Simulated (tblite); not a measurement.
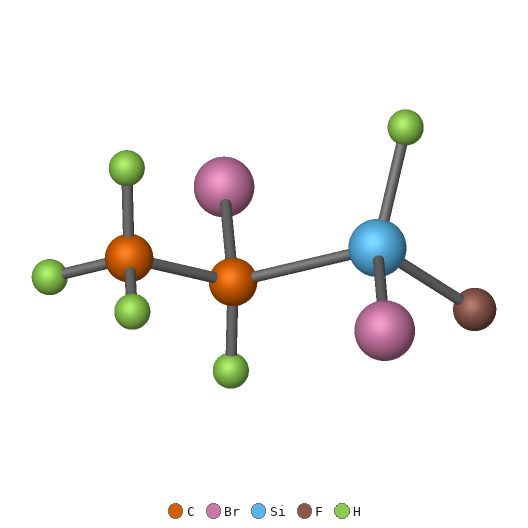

Figure made from data computed with tblite.

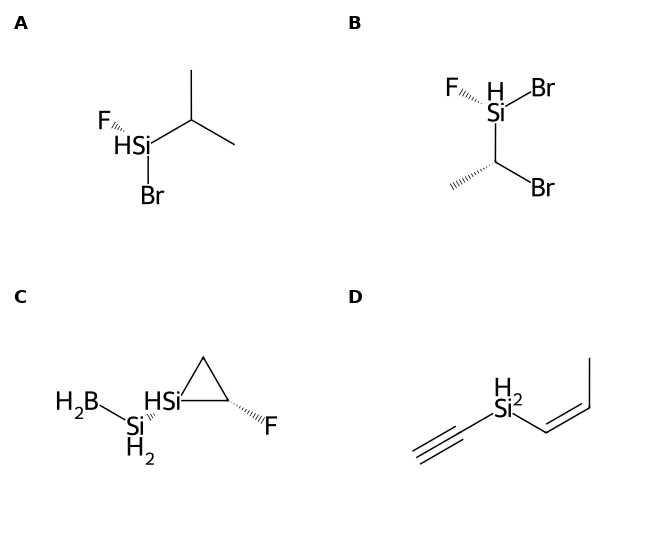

**Which structural formula matches the 3D model?**

B, `C[C@@H](Br)[Si@H](F)Br`.

Timing: 4 timed runs behind this (inputs of 11 to 14 atoms) needed 0.59 to 0.75 s of wall time each, on one thread of Arm Neoverse N1. The hosts were shared with other jobs.
